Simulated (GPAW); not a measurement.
# Deformation density of ZnAu

ZnAu in the cubic space group Pm3̄m, a = 3.191 Å. The map shows the electron density less that of free, spherical, neutral atoms set at the same places, in a plane through a Au atom and its nearest Zn neighbour. It comes from a PBE density from GPAW (a 450 eV cutoff and 7 × 7 × 7 k-points). The cell and the atoms were relaxed with PBE first. Orange marks more electrons than in the free atoms, purple fewer; grey discs hide the 0.65 Å about each nucleus in or near the plane. Values under −0.08 e/Å³, found near nuclei, share the last colour.

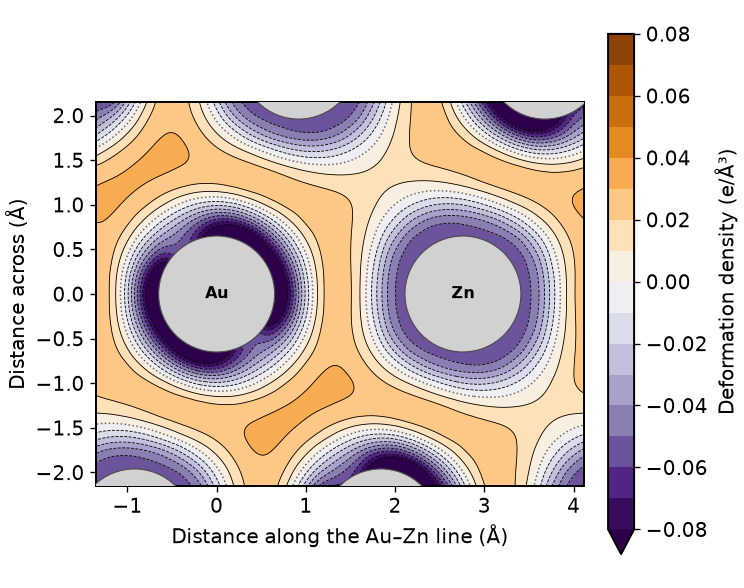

Au and Zn are 2.76 Å apart, and the deformation density between them is highest about halfway, at 0.030 e/Å³. There is no strong ridge between the nuclei, as is usual for metals, whose bonding electrons are spread over the whole crystal. The structure is taken as given: this run doesn't tell whether it is the form that the compound takes at room conditions.

Values given without a source come from calculations.

The run (GPAW, SCF and density, PBE, ZnAu, 2 atoms, k-mesh 7×7×7, cutoff 450 eV) took 5.2 s on 4 MPI ranks of Arm Neoverse V1, shared host.
